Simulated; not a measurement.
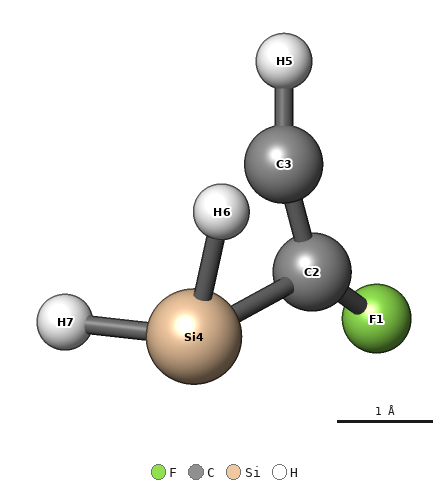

The starting structure (ball-and-stick view, seen at a tilt; atoms are numbered from 1 in the order of the input). Bond lengths as drawn: C–C 1.28 Å, C–F 1.31 Å, C–H 1.08 Å, C–Si 1.91 Å and H–Si 1.52 to 1.54 Å.

## Molecular dynamics of C2H3FSi (part 1 of 5)

System: C2H3FSi.
Method: RKS PBE0-D4/def2-SVP.

It belongs to a series of runs on one base structure; here: dynamics from the highest image of the converged band. Figures and captions count atoms from 1; the log counts them from 0 in places.

Input file:
```yaml
crystal:
  periodic: [false, false, false]
  atoms:
    - { symbol: F, position_ang: [-0.124291, -2.210227, -0.292938] }
    - { symbol: C, position_ang: [-0.176522, -0.906979, -0.184615] }
    - { symbol: C, position_ang: [-0.676972, -0.007618, 0.581698] }
    - { symbol: Si, position_ang: [0.701156, 0.575149, -1.007645] }
    - { symbol: H, position_ang: [-1.230918, 0.347051, 1.443392] }
    - { symbol: H, position_ang: [-0.437659, 1.402413, -0.381618] }
    - { symbol: H, position_ang: [1.945207, 0.800213, -0.158274] }
basis:
  gaussian: { orbitals: def2-SVP }
hamiltonian:
  xc: pbe0
  dispersion: d4
md:
  timestep: 0.5
  n_steps: 200
  ensemble: nve
  temperature: 300.0
  initial_velocities: maxwell_boltzmann
  seed: 9910
```

Machine: 1 thread of Arm Neoverse V1, 24 GiB of memory available, shared host.

Launch command:
```bash
dft run input.yaml --threads 1 --pin off --max-ram 2048MiB --backend cpu --events-out ev --progress --plain --runs-dir out
```

Log:
```
Engine: dft, aarch64-unknown-linux-gnu
Functional definition: PBE0
  parameter a = 0.25
  parameter kappa = 0.804
  parameter beta = 0.06672455060314922
  exchange = (1 - a)*pbe_x(kappa = kappa, mu = beta*pi^2/3) + a*exact_x
  correlation = pbe_c(beta = beta)
809 factors; integrals over basis functions are off by at most 3.7e-4 eV
mean field evaluation 1: about -12693.4597 eV, gradient 4.1e1 eV
mean field evaluation 2: about -12684.4493 eV, gradient 6.4e1 eV
mean field evaluation 4: about -12698.0812 eV, gradient 6.8e0 eV
mean field evaluation 8: about -12698.2104 eV, gradient 4.1e-1 eV
mean field evaluation 16: about -12698.2109 eV, gradient 6.1e-5 eV
mean field -12698.21089341 eV, -466.6506431765 hartree, gradient 6.1e-5 eV, S^2 0.000000; 0 other end points of the search recorded, 0 dependent functions left out
the calculation of the forces begins
reference -12698.21091448 eV, -466.6506439507 hartree; 19, 19 occupied and 56, 56 virtual orbitals, 809 factors
md step     0: t =     0.00 fs  T =   300.0 K  F+E_penalty+E_count = -12698.31746898 eV  E_kin = 0.193890 eV  conserved = -12698.12357898 eV  (27 SCF iters)
these checks for a lower state are left out or cut short: starts, cluster_reference, orbital_swaps, neighbouring_geometries, increment
809 factors; integrals over basis functions are off by at most 3.6e-4 eV
mean field -12698.20727402 eV, -466.6505101663 hartree, gradient 2.3e-5 eV, S^2 0.000000; 0 other end points of the search recorded, 0 dependent functions left out
the calculation of the forces begins
reference -12698.20729512 eV, -466.6505109417 hartree; 19, 19 occupied and 56, 56 virtual orbitals, 809 factors
md step     1: t =     0.50 fs  T =   294.4 K  F+E_penalty+E_count = -12698.31380986 eV  E_kin = 0.190274 eV  conserved = -12698.12353619 eV  (31 SCF iters)
[... from here on the SCF iterations and repeated set-up lines of each step are left out, up to the last step ...]
md step     2: t =     1.00 fs  T =   277.8 K  F+E_penalty+E_count = -12698.30297765 eV  E_kin = 0.179548 eV  conserved = -12698.12342981 eV  (31 SCF iters)
md step     3: t =     1.50 fs  T =   252.7 K  F+E_penalty+E_count = -12698.28662296 eV  E_kin = 0.163342 eV  conserved = -12698.12328092 eV  (31 SCF iters)
md step     4: t =     2.00 fs  T =   222.7 K  F+E_penalty+E_count = -12698.26707717 eV  E_kin = 0.143961 eV  conserved = -12698.12311601 eV  (31 SCF iters)
md step     5: t =     2.50 fs  T =   191.8 K  F+E_penalty+E_count = -12698.24693402 eV  E_kin = 0.123972 eV  conserved = -12698.12296229 eV  (31 SCF iters)
md step     6: t =     3.00 fs  T =   163.7 K  F+E_penalty+E_count = -12698.22861602 eV  E_kin = 0.105773 eV  conserved = -12698.12284333 eV  (25 SCF iters)
md step     7: t =     3.50 fs  T =   141.2 K  F+E_penalty+E_count = -12698.21400094 eV  E_kin = 0.091226 eV  conserved = -12698.12277474 eV  (25 SCF iters)
md step     8: t =     4.00 fs  T =   126.0 K  F+E_penalty+E_count = -12698.20417583 eV  E_kin = 0.081415 eV  conserved = -12698.12276121 eV  (25 SCF iters)
md step     9: t =     4.50 fs  T =   118.5 K  F+E_penalty+E_count = -12698.19936203 eV  E_kin = 0.076566 eV  conserved = -12698.12279623 eV  (25 SCF iters)
md step    10: t =     5.00 fs  T =   117.8 K  F+E_penalty+E_count = -12698.19901481 eV  E_kin = 0.076150 eV  conserved = -12698.12286489 eV  (25 SCF iters)
md step    11: t =     5.50 fs  T =   122.4 K  F+E_penalty+E_count = -12698.20205316 eV  E_kin = 0.079104 eV  conserved = -12698.12294929 eV  (26 SCF iters)
md step    12: t =     6.00 fs  T =   130.1 K  F+E_penalty+E_count = -12698.20713718 eV  E_kin = 0.084103 eV  conserved = -12698.12303430 eV  (25 SCF iters)
md step    13: t =     6.50 fs  T =   138.9 K  F+E_penalty+E_count = -12698.21290490 eV  E_kin = 0.089793 eV  conserved = -12698.12311198 eV  (25 SCF iters)
md step    14: t =     7.00 fs  T =   146.9 K  F+E_penalty+E_count = -12698.21810809 eV  E_kin = 0.094928 eV  conserved = -12698.12317964 eV  (31 SCF iters)
md step    15: t =     7.50 fs  T =   152.3 K  F+E_penalty+E_count = -12698.22165498 eV  E_kin = 0.098416 eV  conserved = -12698.12323860 eV  (31 SCF iters)
md step    16: t =     8.00 fs  T =   153.7 K  F+E_penalty+E_count = -12698.22260719 eV  E_kin = 0.099320 eV  conserved = -12698.12328722 eV  (31 SCF iters)
md step    17: t =     8.50 fs  T =   149.9 K  F+E_penalty+E_count = -12698.22021491 eV  E_kin = 0.096896 eV  conserved = -12698.12331890 eV  (30 SCF iters)
md step    18: t =     9.00 fs  T =   140.4 K  F+E_penalty+E_count = -12698.21403195 eV  E_kin = 0.090711 eV  conserved = -12698.12332062 eV  (31 SCF iters)
md step    19: t =     9.50 fs  T =   125.1 K  F+E_penalty+E_count = -12698.20410571 eV  E_kin = 0.080826 eV  conserved = -12698.12327967 eV  (27 SCF iters)
md step    20: t =    10.00 fs  T =   105.2 K  F+E_penalty+E_count = -12698.19116322 eV  E_kin = 0.067973 eV  conserved = -12698.12319043 eV  (31 SCF iters)
md step    21: t =    10.50 fs  T =    83.0 K  F+E_penalty+E_count = -12698.17669212 eV  E_kin = 0.053634 eV  conserved = -12698.12305849 eV  (25 SCF iters)
md step    22: t =    11.00 fs  T =    61.8 K  F+E_penalty+E_count = -12698.16283543 eV  E_kin = 0.039931 eV  conserved = -12698.12290399 eV  (25 SCF iters)
md step    23: t =    11.50 fs  T =    45.3 K  F+E_penalty+E_count = -12698.15206619 eV  E_kin = 0.029307 eV  conserved = -12698.12275875 eV  (26 SCF iters)
md step    24: t =    12.00 fs  T =    37.2 K  F+E_penalty+E_count = -12698.14668804 eV  E_kin = 0.024030 eV  conserved = -12698.12265838 eV  (25 SCF iters)
md step    25: t =    12.50 fs  T =    39.7 K  F+E_penalty+E_count = -12698.14828192 eV  E_kin = 0.025650 eV  conserved = -12698.12263189 eV  (25 SCF iters)
md step    26: t =    13.00 fs  T =    53.5 K  F+E_penalty+E_count = -12698.15726025 eV  E_kin = 0.034568 eV  conserved = -12698.12269179 eV  (25 SCF iters)
md step    27: t =    13.50 fs  T =    77.1 K  F+E_penalty+E_count = -12698.17267687 eV  E_kin = 0.049848 eV  conserved = -12698.12282913 eV  (26 SCF iters)
md step    28: t =    14.00 fs  T =   107.3 K  F+E_penalty+E_count = -12698.19236799 eV  E_kin = 0.069352 eV  conserved = -12698.12301569 eV  (25 SCF iters)
md step    29: t =    14.50 fs  T =   139.5 K  F+E_penalty+E_count = -12698.21339161 eV  E_kin = 0.090180 eV  conserved = -12698.12321194 eV  (24 SCF iters)
md step    30: t =    15.00 fs  T =   169.1 K  F+E_penalty+E_count = -12698.23264226 eV  E_kin = 0.109264 eV  conserved = -12698.12337796 eV  (31 SCF iters)
md step    31: t =    15.50 fs  T =   191.8 K  F+E_penalty+E_count = -12698.24747435 eV  E_kin = 0.123991 eV  conserved = -12698.12348374 eV  (31 SCF iters)
md step    32: t =    16.00 fs  T =   205.3 K  F+E_penalty+E_count = -12698.25617980 eV  E_kin = 0.132666 eV  conserved = -12698.12351386 eV  (31 SCF iters)
md step    33: t =    16.50 fs  T =   208.5 K  F+E_penalty+E_count = -12698.25822959 eV  E_kin = 0.134759 eV  conserved = -12698.12347081 eV  (31 SCF iters)
md step    34: t =    17.00 fs  T =   202.5 K  F+E_penalty+E_count = -12698.25424624 eV  E_kin = 0.130876 eV  conserved = -12698.12337004 eV  (31 SCF iters)
md step    35: t =    17.50 fs  T =   189.6 K  F+E_penalty+E_count = -12698.24575751 eV  E_kin = 0.122519 eV  conserved = -12698.12323802 eV  (30 SCF iters)
md step    36: t =    18.00 fs  T =   172.8 K  F+E_penalty+E_count = -12698.23480497 eV  E_kin = 0.111704 eV  conserved = -12698.12310075 eV  (31 SCF iters)
md step    37: t =    18.50 fs  T =   155.6 K  F+E_penalty+E_count = -12698.22352931 eV  E_kin = 0.100549 eV  conserved = -12698.12298074 eV  (25 SCF iters)
md step    38: t =    19.00 fs  T =   140.7 K  F+E_penalty+E_count = -12698.21381455 eV  E_kin = 0.090922 eV  conserved = -12698.12289281 eV  (25 SCF iters)
md step    39: t =    19.50 fs  T =   130.3 K  F+E_penalty+E_count = -12698.20705176 eV  E_kin = 0.084209 eV  conserved = -12698.12284322 eV  (27 SCF iters)
md step    40: t =    20.00 fs  T =   125.6 K  F+E_penalty+E_count = -12698.20403580 eV  E_kin = 0.081205 eV  conserved = -12698.12283102 eV  (26 SCF iters)
md step    41: t =    20.50 fs  T =   127.1 K  F+E_penalty+E_count = -12698.20497460 eV  E_kin = 0.082124 eV  conserved = -12698.12285032 eV  (26 SCF iters)
md step    42: t =    21.00 fs  T =   134.1 K  F+E_penalty+E_count = -12698.20957401 eV  E_kin = 0.086681 eV  conserved = -12698.12289334 eV  (26 SCF iters)
md step    43: t =    21.50 fs  T =   145.8 K  F+E_penalty+E_count = -12698.21715558 eV  E_kin = 0.094203 eV  conserved = -12698.12295215 eV  (26 SCF iters)
md step    44: t =    22.00 fs  T =   160.5 K  F+E_penalty+E_count = -12698.22677508 eV  E_kin = 0.103754 eV  conserved = -12698.12302091 eV  (25 SCF iters)
md step    45: t =    22.50 fs  T =   176.7 K  F+E_penalty+E_count = -12698.23731947 eV  E_kin = 0.114225 eV  conserved = -12698.12309453 eV  (30 SCF iters)
md step    46: t =    23.00 fs  T =   192.5 K  F+E_penalty+E_count = -12698.24758762 eV  E_kin = 0.124419 eV  conserved = -12698.12316897 eV  (31 SCF iters)
md step    47: t =    23.50 fs  T =   206.0 K  F+E_penalty+E_count = -12698.25636659 eV  E_kin = 0.133128 eV  conserved = -12698.12323853 eV  (31 SCF iters)
md step    48: t =    24.00 fs  T =   215.4 K  F+E_penalty+E_count = -12698.26253194 eV  E_kin = 0.139236 eV  conserved = -12698.12329553 eV  (31 SCF iters)
md step    49: t =    24.50 fs  T =   219.5 K  F+E_penalty+E_count = -12698.26518371 eV  E_kin = 0.141855 eV  conserved = -12698.12332916 eV  (31 SCF iters)
md step    50: t =    25.00 fs  T =   217.4 K  F+E_penalty+E_count = -12698.26381752 eV  E_kin = 0.140489 eV  conserved = -12698.12332877 eV  (31 SCF iters)
md step    51: t =    25.50 fs  T =   209.2 K  F+E_penalty+E_count = -12698.25849239 eV  E_kin = 0.135206 eV  conserved = -12698.12328652 eV  (31 SCF iters)
md step    52: t =    26.00 fs  T =   196.1 K  F+E_penalty+E_count = -12698.24994270 eV  E_kin = 0.126741 eV  conserved = -12698.12320164 eV  (32 SCF iters)
md step    53: t =    26.50 fs  T =   180.2 K  F+E_penalty+E_count = -12698.23957394 eV  E_kin = 0.116490 eV  conserved = -12698.12308410 eV  (32 SCF iters)
md step    54: t =    27.00 fs  T =   164.5 K  F+E_penalty+E_count = -12698.22930056 eV  E_kin = 0.106348 eV  conserved = -12698.12295252 eV  (32 SCF iters)
md step    55: t =    27.50 fs  T =   152.3 K  F+E_penalty+E_count = -12698.22124055 eV  E_kin = 0.098409 eV  conserved = -12698.12283159 eV  (31 SCF iters)
md step    56: t =    28.00 fs  T =   146.3 K  F+E_penalty+E_count = -12698.21732413 eV  E_kin = 0.094579 eV  conserved = -12698.12274562 eV  (31 SCF iters)
md step    57: t =    28.50 fs  T =   148.9 K  F+E_penalty+E_count = -12698.21891640 eV  E_kin = 0.096205 eV  conserved = -12698.12271177 eV  (26 SCF iters)
md step    58: t =    29.00 fs  T =   160.6 K  F+E_penalty+E_count = -12698.22655615 eV  E_kin = 0.103821 eV  conserved = -12698.12273496 eV  (28 SCF iters)
md step    59: t =    29.50 fs  T =   181.2 K  F+E_penalty+E_count = -12698.23988538 eV  E_kin = 0.117079 eV  conserved = -12698.12280642 eV  (31 SCF iters)
md step    60: t =    30.00 fs  T =   208.7 K  F+E_penalty+E_count = -12698.25779107 eV  E_kin = 0.134885 eV  conserved = -12698.12290581 eV  (32 SCF iters)
md step    61: t =    30.50 fs  T =   240.9 K  F+E_penalty+E_count = -12698.27872330 eV  E_kin = 0.155717 eV  conserved = -12698.12300652 eV  (31 SCF iters)
md step    62: t =    31.00 fs  T =   275.5 K  F+E_penalty+E_count = -12698.30110808 eV  E_kin = 0.178026 eV  conserved = -12698.12308236 eV  (32 SCF iters)
md step    63: t =    31.50 fs  T =   310.4 K  F+E_penalty+E_count = -12698.32375284 eV  E_kin = 0.200639 eV  conserved = -12698.12311367 eV  (32 SCF iters)
md step    64: t =    32.00 fs  T =   345.1 K  F+E_penalty+E_count = -12698.34615398 eV  E_kin = 0.223062 eV  conserved = -12698.12309210 eV  (32 SCF iters)
md step    65: t =    32.50 fs  T =   380.0 K  F+E_penalty+E_count = -12698.36864384 eV  E_kin = 0.245625 eV  conserved = -12698.12301838 eV  (32 SCF iters)
md step    66: t =    33.00 fs  T =   416.9 K  F+E_penalty+E_count = -12698.39237001 eV  E_kin = 0.269463 eV  conserved = -12698.12290719 eV  (32 SCF iters)
md step    67: t =    33.50 fs  T =   458.5 K  F+E_penalty+E_count = -12698.41909515 eV  E_kin = 0.296312 eV  conserved = -12698.12278319 eV  (31 SCF iters)
md step    68: t =    34.00 fs  T =   507.8 K  F+E_penalty+E_count = -12698.45084180 eV  E_kin = 0.328169 eV  conserved = -12698.12267317 eV  (31 SCF iters, 3 dispersion substeps)
md step    69: t =    34.50 fs  T =   567.5 K  F+E_penalty+E_count = -12698.48940559 eV  E_kin = 0.366784 eV  conserved = -12698.12262187 eV  (31 SCF iters, 3 dispersion substeps)
md step    70: t =    35.00 fs  T =   639.3 K  F+E_penalty+E_count = -12698.53585186 eV  E_kin = 0.413173 eV  conserved = -12698.12267863 eV  (31 SCF iters, 3 dispersion substeps)
md step    71: t =    35.50 fs  T =   722.8 K  F+E_penalty+E_count = -12698.59001787 eV  E_kin = 0.467114 eV  conserved = -12698.12290409 eV  (29 SCF iters, 3 dispersion substeps)
md step    72: t =    36.00 fs  T =   814.2 K  F+E_penalty+E_count = -12698.64956934 eV  E_kin = 0.526210 eV  conserved = -12698.12335903 eV  (30 SCF iters, 3 dispersion substeps)
md step    73: t =    36.50 fs  T =   904.9 K  F+E_penalty+E_count = -12698.70891839 eV  E_kin = 0.584866 eV  conserved = -12698.12405194 eV  (29 SCF iters, 3 dispersion substeps)
md step    74: t =    37.00 fs  T =   981.6 K  F+E_penalty+E_count = -12698.75929827 eV  E_kin = 0.634438 eV  conserved = -12698.12486055 eV  (30 SCF iters, 3 dispersion substeps)
md step    75: t =    37.50 fs  T =  1029.7 K  F+E_penalty+E_count = -12698.79093974 eV  E_kin = 0.665487 eV  conserved = -12698.12545300 eV  (30 SCF iters, 3 dispersion substeps)
md step    76: t =    38.00 fs  T =  1040.9 K  F+E_penalty+E_count = -12698.79808979 eV  E_kin = 0.672760 eV  conserved = -12698.12532993 eV  (29 SCF iters, 3 dispersion substeps)
md step    77: t =    38.50 fs  T =  1023.8 K  F+E_penalty+E_count = -12698.78587848 eV  E_kin = 0.661711 eV  conserved = -12698.12416737 eV  (27 SCF iters, 3 dispersion substeps)
md step    78: t =    39.00 fs  T =  1008.1 K  F+E_penalty+E_count = -12698.77394253 eV  E_kin = 0.651558 eV  conserved = -12698.12238489 eV  (29 SCF iters, 3 dispersion substeps)
md step    79: t =    39.50 fs  T =  1033.7 K  F+E_penalty+E_count = -12698.78934785 eV  E_kin = 0.668102 eV  conserved = -12698.12124546 eV  (30 SCF iters, 3 dispersion substeps)
md step    80: t =    40.00 fs  T =  1124.4 K  F+E_penalty+E_count = -12698.84850726 eV  E_kin = 0.726679 eV  conserved = -12698.12182862 eV  (30 SCF iters, 3 dispersion substeps)
md step    81: t =    40.50 fs  T =  1266.7 K  F+E_penalty+E_count = -12698.94248647 eV  E_kin = 0.818660 eV  conserved = -12698.12382673 eV  (30 SCF iters, 3 dispersion substeps)
md step    82: t =    41.00 fs  T =  1416.7 K  F+E_penalty+E_count = -12699.04145983 eV  E_kin = 0.915594 eV  conserved = -12698.12586625 eV  (30 SCF iters, 3 dispersion substeps)
md step    83: t =    41.50 fs  T =  1527.4 K  F+E_penalty+E_count = -12699.11406593 eV  E_kin = 0.987189 eV  conserved = -12698.12687720 eV  (31 SCF iters, 3 dispersion substeps)
md step    84: t =    42.00 fs  T =  1572.9 K  F+E_penalty+E_count = -12699.14331732 eV  E_kin = 1.016587 eV  conserved = -12698.12673036 eV  (31 SCF iters, 3 dispersion substeps)
md step    85: t =    42.50 fs  T =  1552.9 K  F+E_penalty+E_count = -12699.12949073 eV  E_kin = 1.003616 eV  conserved = -12698.12587466 eV  (31 SCF iters, 3 dispersion substeps)
md step    86: t =    43.00 fs  T =  1484.5 K  F+E_penalty+E_count = -12699.08420111 eV  E_kin = 0.959403 eV  conserved = -12698.12479831 eV  (31 SCF iters, 3 dispersion substeps)
md step    87: t =    43.50 fs  T =  1391.6 K  F+E_penalty+E_count = -12699.02318399 eV  E_kin = 0.899383 eV  conserved = -12698.12380070 eV  (30 SCF iters, 3 dispersion substeps)
md step    88: t =    44.00 fs  T =  1297.4 K  F+E_penalty+E_count = -12698.96154163 eV  E_kin = 0.838540 eV  conserved = -12698.12300138 eV  (31 SCF iters, 3 dispersion substeps)
md step    89: t =    44.50 fs  T =  1221.2 K  F+E_penalty+E_count = -12698.91167001 eV  E_kin = 0.789246 eV  conserved = -12698.12242359 eV  (31 SCF iters, 3 dispersion substeps)
md step    90: t =    45.00 fs  T =  1176.9 K  F+E_penalty+E_count = -12698.88269774 eV  E_kin = 0.760637 eV  conserved = -12698.12206055 eV  (30 SCF iters, 3 dispersion substeps)
md step    91: t =    45.50 fs  T =  1173.6 K  F+E_penalty+E_count = -12698.88040766 eV  E_kin = 0.758497 eV  conserved = -12698.12191047 eV  (31 SCF iters, 3 dispersion substeps)
md step    92: t =    46.00 fs  T =  1214.9 K  F+E_penalty+E_count = -12698.90715168 eV  E_kin = 0.785159 eV  conserved = -12698.12199274 eV  (31 SCF iters, 3 dispersion substeps)
md step    93: t =    46.50 fs  T =  1298.4 K  F+E_penalty+E_count = -12698.96153613 eV  E_kin = 0.839183 eV  conserved = -12698.12235310 eV  (30 SCF iters, 3 dispersion substeps)
md step    94: t =    47.00 fs  T =  1415.3 K  F+E_penalty+E_count = -12699.03779210 eV  E_kin = 0.914734 eV  conserved = -12698.12305831 eV  (30 SCF iters, 3 dispersion substeps)
md step    95: t =    47.50 fs  T =  1548.5 K  F+E_penalty+E_count = -12699.12493723 eV  E_kin = 1.000768 eV  conserved = -12698.12416887 eV  (26 SCF iters, 3 dispersion substeps)
md step    96: t =    48.00 fs  T =  1671.9 K  F+E_penalty+E_count = -12699.20619760 eV  E_kin = 1.080535 eV  conserved = -12698.12566261 eV  (30 SCF iters, 3 dispersion substeps)
md step    97: t =    48.50 fs  T =  1752.5 K  F+E_penalty+E_count = -12699.25991345 eV  E_kin = 1.132633 eV  conserved = -12698.12728088 eV  (31 SCF iters, 3 dispersion substeps)
md step    98: t =    49.00 fs  T =  1757.5 K  F+E_penalty+E_count = -12699.26422501 eV  E_kin = 1.135891 eV  conserved = -12698.12833445 eV  (31 SCF iters, 3 dispersion substeps)
md step    99: t =    49.50 fs  T =  1671.3 K  F+E_penalty+E_count = -12699.20794390 eV  E_kin = 1.080185 eV  conserved = -12698.12775851 eV  (31 SCF iters, 3 dispersion substeps)
md step   100: t =    50.00 fs  T =  1517.6 K  F+E_penalty+E_count = -12699.10571717 eV  E_kin = 0.980796 eV  conserved = -12698.12492123 eV  (32 SCF iters, 3 dispersion substeps)
md step   101: t =    50.50 fs  T =  1367.4 K  F+E_penalty+E_count = -12699.00482923 eV  E_kin = 0.883776 eV  conserved = -12698.12105277 eV  (32 SCF iters, 3 dispersion substeps)
md step   102: t =    51.00 fs  T =  1308.2 K  F+E_penalty+E_count = -12698.96468594 eV  E_kin = 0.845492 eV  conserved = -12698.11919390 eV  (31 SCF iters, 3 dispersion substeps)
md step   103: t =    51.50 fs  T =  1379.9 K  F+E_penalty+E_count = -12699.01294776 eV  E_kin = 0.891859 eV  conserved = -12698.12108915 eV  (31 SCF iters, 3 dispersion substeps)
md step   104: t =    52.00 fs  T =  1541.8 K  F+E_penalty+E_count = -12699.12140328 eV  E_kin = 0.996481 eV  conserved = -12698.12492192 eV  (31 SCF iters, 3 dispersion substeps)
md step   105: t =    52.50 fs  T =  1707.4 K  F+E_penalty+E_count = -12699.23114219 eV  E_kin = 1.103476 eV  conserved = -12698.12766627 eV  (32 SCF iters, 3 dispersion substeps)
md step   106: t =    53.00 fs  T =  1807.5 K  F+E_penalty+E_count = -12699.29630833 eV  E_kin = 1.168160 eV  conserved = -12698.12814832 eV  (33 SCF iters, 3 dispersion substeps)
md step   107: t =    53.50 fs  T =  1820.9 K  F+E_penalty+E_count = -12699.30384788 eV  E_kin = 1.176817 eV  conserved = -12698.12703084 eV  (32 SCF iters, 3 dispersion substeps)
md step   108: t =    54.00 fs  T =  1765.1 K  F+E_penalty+E_count = -12699.26618974 eV  E_kin = 1.140809 eV  conserved = -12698.12538123 eV  (32 SCF iters, 3 dispersion substeps)
md step   109: t =    54.50 fs  T =  1674.3 K  F+E_penalty+E_count = -12699.20597302 eV  E_kin = 1.082094 eV  conserved = -12698.12387894 eV  (32 SCF iters, 3 dispersion substeps)
md step   110: t =    55.00 fs  T =  1582.1 K  F+E_penalty+E_count = -12699.14526169 eV  E_kin = 1.022487 eV  conserved = -12698.12277470 eV  (31 SCF iters, 3 dispersion substeps)
```

Time and hardware: the PBE0-D4/def2-SVP dynamics run behind this (7 atoms in its input) needed 7.9 min on one thread of Arm Neoverse V1. The machine was shared, so the time is rough. The program was a development build.
